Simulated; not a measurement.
Run report: InP, single-point calculation

- system: InP (2 atoms in the cell)
- method: DFT, r2SCAN, plane waves, PAW, no spin polarisation

The structure was built on a prototype by a generator. The geometry comes from this level: r2SCAN. It belongs to a series of runs on one base structure; here: drawn settings. Figures and captions count atoms from 1; the log counts them from 0 in places.

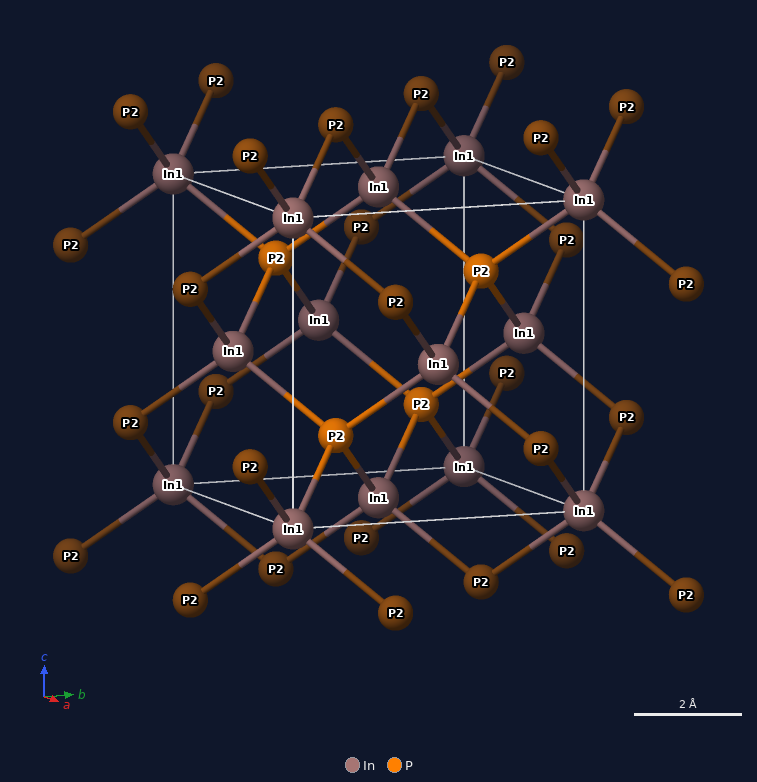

*The structure (ball-and-stick view of the cell 4 times as large as that of the calculation, set on its symmetry axes, seen slightly off an axis; neighbours outside the cell are drawn fainter; atoms are numbered from 1 in the order of the input). An atom can appear more than once, as a periodic image.*

The input:
```yaml
crystal:
  lattice:
    - [0.0, 2.953787637, 2.953787637]
    - [2.953787637, 0.0, 2.953787637]
    - [2.953787637, 2.953787637, 0.0]
  atoms:
    - { symbol: In, position: [0.0, 0.0, 0.0] }
    - { symbol: P, position: [0.25, 0.25, 0.25] }
kpoints:
  mp_grid: { grid: [6, 6, 6] }
hamiltonian:
  xc: r2scan
scf:
  occupations: { method: fixed }
output:
  optics:
    e_range: [2, 15]
    de: 0.05
    sigma: 0.25
    scissors: 0.3
    scheme: fermi_dirac
    bands: auto
  write_density: true
  write_potential: true
  elf: true
  volumetric_format: npy
```

Hardware: 4 threads of Arm Neoverse V1, 24 GiB of memory available, shared host.

Launched with:
```bash
dft run input.yaml --threads 4 --pin off --max-ram 3686MiB --backend cpu --events-out ev --progress --plain --runs-dir out
```

Log:
```
Engine: dft, aarch64-unknown-linux-gnu
Pseudopotentials: kind: paw
Pseudopotential: In, paw, valence charge 13, recommended cutoff 500 eV (meta_gga), In.paw
Pseudopotential: P, paw, valence charge 5, recommended cutoff 500 eV (meta_gga), P.paw
Functional definition: r2SCAN
  parameter k0 = 0.174
  parameter k1 = 0.065
  parameter a1 = 4.9479
  exchange = r2scan_x(k0 = k0, k1 = k1, a1 = a1)
  correlation = r2scan_c
Crystal: 2 atoms, lattice volume = 51.543 Å³
Basis set: ecut = 500 eV, 1363 PW (Γ), exchange–correlation on 128×128×128 points (64 copies of the dense FFT grid, shifted against one another)
Bands: 13, of which v1, the nominal top of the filled ones, is band 9 counted from 1 (8 counted from 0)
Symmetry: 24 space group operations
Space group: F-43m (ITA 216), of the structure as read, at distance tolerance 3.7e-5 Å
k-points: 16 of 216 (time reversal used)
Non-local potential: In, projectors of the file, l = 0: 2, l = 1: 2, l = 2: 2, l = 3: 2
Non-local potential: P, projectors of the file, l = 0: 2, l = 1: 2, l = 2: 2
PAW form: soft (Blöchl's): semilocal exchange-correlation on the pseudo side does not see the compensation charge
PAW frozen core: In, regenerated for the run's functional (the file was generated under x = pbe(κ = 0.804, μ = 0.2195149727645171), c = pbe(β = 0.06672455060314922))
PAW frozen core: P, regenerated for the run's functional (the file was generated under x = pbe(κ = 0.804, μ = 0.2195149727645171), c = pbe(β = 0.06672455060314922))
PAW one-centre angular grid: In, 590 points (default); XC on 289 of its mesh's 2783 points in the sphere
PAW one-centre angular grid: P, 302 points (default); XC on 160 Gauss nodes
Initial density: superposition of atomic densities (neutral atoms: chi_scale 0, normalization atom), corrected by the library's trained network
Initial wavefunctions: pseudopotential atomic-orbital guess
Functional: x = r2scan, c = r2scan; τ floored in thin density (d = 2e-4 eV/Å³)
SCF iter   1: F=—  HF=-6371.721820 eV  |F-HF|=—  |Δ(HF+E_count)|=         —  Δρ=6.96e-3  dr2=1.82e-2  dr2_τ=1.04e-2  ethr=1.77e-3  ⟨swp⟩=5.0  Hψ=1128  notcnv=0  defer=27
preconditioner: auto → none  [insulator: Δε(μ)=0.967 eV  Ē_g=15.466 eV  n_scr=14 (ndim 8)  ℏωp=21.9 eV  f_vac=0.023  ε∞_Penn≈3.0]
SCF iter   2: F=—  HF=-6371.728984 eV  |F-HF|=—  |Δ(HF+E_count)|=   7.16e-3  Δρ=1.84e-3  dr2=2.07e-3  dr2_τ=1.17e-4  ethr=1.01e-4  ⟨swp⟩=3.0  Hψ=545  notcnv=0  defer=28
SCF iter   3: F=—  HF=-6371.728956 eV  |F-HF|=—  |Δ(HF+E_count)|=   2.83e-5  Δρ=1.10e-3  dr2=3.73e-4  dr2_τ=1.10e-5  ethr=1.15e-5  ⟨swp⟩=3.2  Hψ=394  notcnv=0  defer=28
SCF iter   4: F=—  HF=-6371.729050 eV  |F-HF|=—  |Δ(HF+E_count)|=   9.45e-5  Δρ=4.59e-4  dr2=6.47e-5  dr2_τ=1.09e-6  ethr=2.07e-6  ⟨swp⟩=2.2  Hψ=249  notcnv=0  defer=28
SCF iter   5: F=—  HF=-6371.729059 eV  |F-HF|=—  |Δ(HF+E_count)|=   8.74e-6  Δρ=8.86e-5  dr2=2.27e-6  dr2_τ=4.36e-8  ethr=3.60e-7  ⟨swp⟩=2.2  Hψ=331  notcnv=0  defer=21
SCF iter   6: F=—  HF=-6371.729055 eV  |F-HF|=—  |Δ(HF+E_count)|=   3.71e-6  Δρ=1.34e-5  dr2=5.85e-8  dr2_τ=1.43e-9  ethr=1.26e-8  ⟨swp⟩=2.6  Hψ=353  notcnv=0  defer=13
SCF iter   7: F=—  HF=-6371.729055 eV  |F-HF|=—  |Δ(HF+E_count)|=   1.93e-8  Δρ=1.64e-6  dr2=1.62e-9  dr2_τ=1.41e-10  ethr=3.25e-10  ⟨swp⟩=2.0  Hψ=352  notcnv=0  defer=13
SCF iter   8: F=—  HF=-6371.729055 eV  |F-HF|=—  |Δ(HF+E_count)|=  4.60e-10  Δρ=2.22e-7  dr2=3.73e-11  dr2_τ=6.64e-13  ethr=9.01e-12  ⟨swp⟩=3.1  Hψ=402  notcnv=0  defer=14
SCF iter   9: F=-6371.729055 eV  HF=-6371.729055 eV  |F-HF|=1.82e-12  |Δ(HF+E_count)|=  1.27e-11  Δρ=2.76e-8  dr2=5.68e-13  dr2_τ=1.68e-14  ethr=1.00e-12  ⟨swp⟩=5.6  Hψ=943  notcnv=0
SCF 1 converged in 9 iterations: F = -6371.729055 eV  dr2 = 5.68e-13
  greatest PAW one-centre occupation: 0.981 electrons in one spin orbital (limit 2), on the In atom at site 0 (counted from 0), in its partial waves of l = 2
```

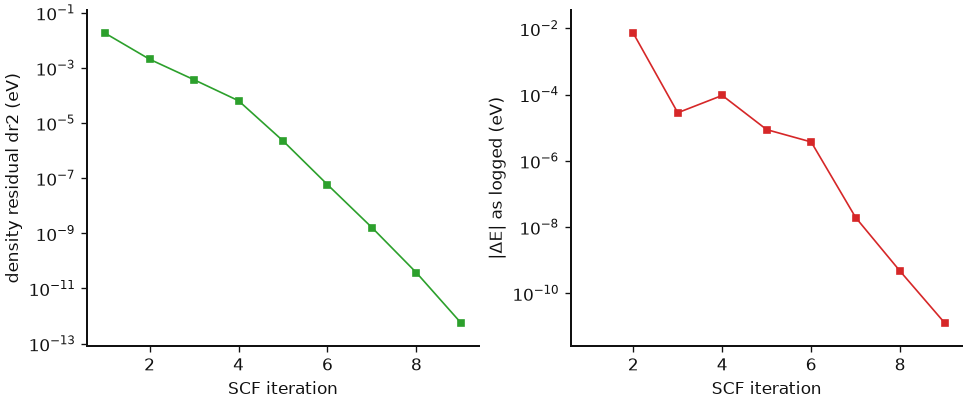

*Convergence of the self-consistent field: density residual dr2 and size of the energy change against the SCF iteration.*

The residual falls at every step.

```
NSCF: frozen V_eff on 16 k-points
Optics k sum: 0 of 16 k-points
Optics k sum: 1 of 16 k-points
Optics k sum: 2 of 16 k-points
Optics k sum: 3 of 16 k-points
Optics k sum: 4 of 16 k-points
Optics k sum: 5 of 16 k-points
Optics k sum: 6 of 16 k-points
Optics k sum: 7 of 16 k-points
Optics k sum: 8 of 16 k-points
Optics k sum: 9 of 16 k-points
Optics k sum: 10 of 16 k-points
Optics k sum: 11 of 16 k-points
Optics k sum: 12 of 16 k-points
Optics k sum: 13 of 16 k-points
Optics k sum: 14 of 16 k-points
Optics k sum: 15 of 16 k-points
Optics k sum: 16 of 16 k-points
Optics k sum: 0 of 16 k-points
Optics k sum: 1 of 16 k-points
Optics k sum: 2 of 16 k-points
Optics k sum: 3 of 16 k-points
Optics k sum: 4 of 16 k-points
Optics k sum: 5 of 16 k-points
Optics k sum: 6 of 16 k-points
Optics k sum: 7 of 16 k-points
Optics k sum: 8 of 16 k-points
Optics k sum: 9 of 16 k-points
Optics k sum: 10 of 16 k-points
Optics k sum: 11 of 16 k-points
Optics k sum: 12 of 16 k-points
Optics k sum: 13 of 16 k-points
Optics k sum: 14 of 16 k-points
Optics k sum: 15 of 16 k-points
Optics k sum: 16 of 16 k-points
NSCF: frozen V_eff on 1 k-points
NSCF: frozen V_eff on 1 k-points
output.optics: what the bands over the 52 summed would add to eps1, eps2 and the energy-loss function is held between a lower and an upper bound (6 Lanczos steps). eps1, eps2 and their loss function (loss_summed_bands) are given on every row as the summed bands alone make them. Along an axis, on a row where the two bounds hold the loss function to about 1 % of the greater of itself and 0.5 % of |1/eps|, its cell (loss_completed) is given, with the completed eps1 and eps2 that it is formed of (a cell that is left empty reads nan in the table and null in the record). The two bounds hold it so along every axis on all 261 rows up to 15.000 eV. The run works to bound the rows up to 28.821 eV and no higher ones: a peak of the loss function over that energy may be left empty with no warning. To have the run work for it, set output.optics.bands.spectra_wanted_up_to to a higher energy. perfect_screening_sum, loss_f_sum_n_eff and, beside carriers, perfect_screening_limit are those of loss_summed_bands: over the bounded function the two sums would run over rows that are not all bounded, and lack what the bands left out lay past the top of the energy grid. Bounded is said of the bands left out alone, which are those that the basis at basis.ecutwfc holds: it says nothing of that cutoff, of the k-point mesh, of what the sum inside its cells errs by (eps2_relative_error), of the factors of all_electron_strengths, nor of how far the SCF is converged. The bands left out are taken at the k-points, and what their mean over the points' cells stands off that by is in neither bound: the run's estimate of it, which the test of a row counts in, is 0.12 % of |eps| at the most among the values given; where the mean stood off by over 0.5 % the points' spread read 0.1 to 3 times that
SCF converged after 9 iterations
Free energy (F): -6371.729055 eV
Harris-Foulkes:  -6371.729055 eV  (|F-HF|=1.82e-12)
Internal energy: -6371.729055 eV  (E = F + TS)
E sigma→0 (E₀):  -6371.729055 eV
Fermi energy:    6.523770 eV
--- Per-component energies (eV) ---
  E_band       = -66.032268
  E_kinetic    = 312.697553
  E_local      = -1414.037894  (includes V_loc(G=0)·N_el)
  E_nonlocal   = 401.516426
  E_hartree    = 558.470025
  E_xc         = -258.751861
  E_vxc        = -170.888755  (∫ρ·V_xc dr)
  E_paw        = -4761.413784  (= ΣΔE_a)
  E_vpaw       = -322.467645  (= ΣTr[D̂ρ^β])
  E_aug_tail   = 0.000008  (compensation charges beyond the density's cutoff)
  E_vtau       = 10.207983  (kinetic-family band-sum trace: ∫τ·v_τ [+ j·A + Jᵃ·Aᵃ] dr)
  E_ewald      = -1211.084232
  E_core_change = 0.874704  (= ΣΔE_core)
  E_smearing   = -0.000000  (= −TS)
  E_closure    = 0.000000  (closes the sum)
  Σ components = -6371.729055   (vs F -6371.729055, Δ=0.00e0)
--- Band table (eV; the first three rows and the last of 16) ---
  k-point 0: bands = ["-8.1440", "-8.1440", "-8.1440", "-7.9884", "-7.9884", "-5.3103", "6.5238", "6.5238", "6.5238", "7.5486", "10.9468", "10.9468", "10.9468"]
  k-point 1: bands = ["-8.1761", "-8.1317", "-8.1317", "-7.9878", "-7.9878", "-4.9931", "4.3699", "6.2220", "6.2220", "8.6179", "11.3503", "11.3902", "11.3902"]
  k-point 2: bands = ["-8.2352", "-8.1118", "-8.1118", "-7.9816", "-7.9816", "-4.1817", "1.9425", "5.7478", "5.7478", "8.4779", "11.7285", "11.7285", "13.1781"]
  k-point 15: bands = ["-8.3073", "-8.0712", "-8.0474", "-8.0156", "-7.9667", "-2.8827", "0.8652", "3.7100", "3.7525", "10.0887", "10.4340", "13.7298", "13.9991"]
```

File rho_z.tsv:
```
# z_ang	rho[e/angstrom^3]
# format = dft-planar-average/11
# lattice	0.000000000	2.953787637	2.953787637
# lattice	2.953787637	0.000000000	2.953787637
# lattice	2.953787637	2.953787637	0.000000000
# sites	2
# site	49	0.000000000	0.000000000	0.000000000
# site	15	1.476893819	1.476893819	1.476893819
0.000000	8.811733e-1
0.130540	8.754534e-1
0.261080	8.158709e-1
0.391621	7.200020e-1
0.522161	6.096311e-1
0.652701	5.036015e-1
0.783241	4.141099e-1
0.913781	3.458080e-1
1.044322	2.970943e-1
1.174862	2.631713e-1
1.305402	2.391472e-1
1.435942	2.211474e-1
1.566482	2.056854e-1
1.697023	1.896410e-1
1.827563	1.714568e-1
1.958103	1.517236e-1
2.088643	1.323401e-1
2.219183	1.152290e-1
2.349724	1.015788e-1
2.480264	9.183478e-2
2.610804	8.617225e-2
2.741344	8.504323e-2
2.871884	8.949506e-2
3.002425	1.016550e-1
3.132965	1.257882e-1
3.263505	1.685502e-1
3.394045	2.368200e-1
3.524586	3.339495e-1
3.655126	4.565703e-1
3.785666	5.931708e-1
3.916206	7.246582e-1
4.046746	8.276112e-1
```

File v_z.tsv:
```
# z_ang	v_es[eV]	v_tot[eV]
# format = dft-planar-average/11
# xc	r2scan
# density_cutoff_ev	2000
# datasets	In=:simpson_from_first_knot:soft:shift=0	P=:simpson_from_first_knot:soft:shift=0
# lattice	0.000000000	2.953787637	2.953787637
# lattice	2.953787637	0.000000000	2.953787637
# lattice	2.953787637	2.953787637	0.000000000
# sites	2
# site	49	0.000000000	0.000000000	0.000000000
# site	15	1.476893819	1.476893819	1.476893819
0.000000	-5.686545e-1	-1.328235e1
0.130540	-1.214920e0	-1.423150e1
0.261080	-1.926333e0	-1.504116e1
0.391621	-2.606553e0	-1.562685e1
0.522161	-3.098567e0	-1.588318e1
0.652701	-3.265176e0	-1.567962e1
0.783241	-3.040905e0	-1.506357e1
0.913781	-2.442352e0	-1.404096e1
1.044322	-1.553360e0	-1.267980e1
1.174862	-4.830589e-1	-1.117119e1
1.305402	7.063645e-1	-9.533877e0
1.435942	2.047252e0	-7.738807e0
1.566482	3.552369e0	-5.800196e0
1.697023	5.122054e0	-3.802902e0
1.827563	6.597999e0	-1.924639e0
1.958103	7.818471e0	-2.602298e-1
2.088643	8.691886e0	1.048535e0
2.219183	9.233314e0	1.916531e0
2.349724	9.523785e0	2.482952e0
2.480264	9.611576e0	2.757852e0
2.610804	9.510586e0	2.764348e0
2.741344	9.231290e0	2.542198e0
2.871884	8.769619e0	2.000300e0
3.002425	8.069236e0	1.195736e0
3.132965	7.096076e0	3.743782e-2
3.263505	5.927908e0	-1.674067e0
3.394045	4.689966e0	-3.729326e0
3.524586	3.491899e0	-5.856255e0
3.655126	2.406047e0	-7.876719e0
3.785666	1.470916e0	-9.605130e0
3.916206	6.880778e-1	-1.106260e1
4.046746	3.269150e-2	-1.226906e1
```

Results in brief:

```json
{"quantity": "outcome", "value": "converged"}
{"quantity": "space group (tolerance 0.01 Å)", "value": "F-43m (216)"}
{"quantity": "electrons treated", "value": "18"}
{"quantity": "free energy", "value": "−6371.7291 eV"}
{"quantity": "Fermi energy", "value": "6.524 eV"}
{"quantity": "gap on the k-point mesh", "value": "1.02 eV"}
{"quantity": "wall time", "value": "9.6 s (CPU time 35 s)"}
{"quantity": "peak memory", "value": "0.61 GiB"}
```

Notes:

Settings chosen away from the usual ones: drawn settings.
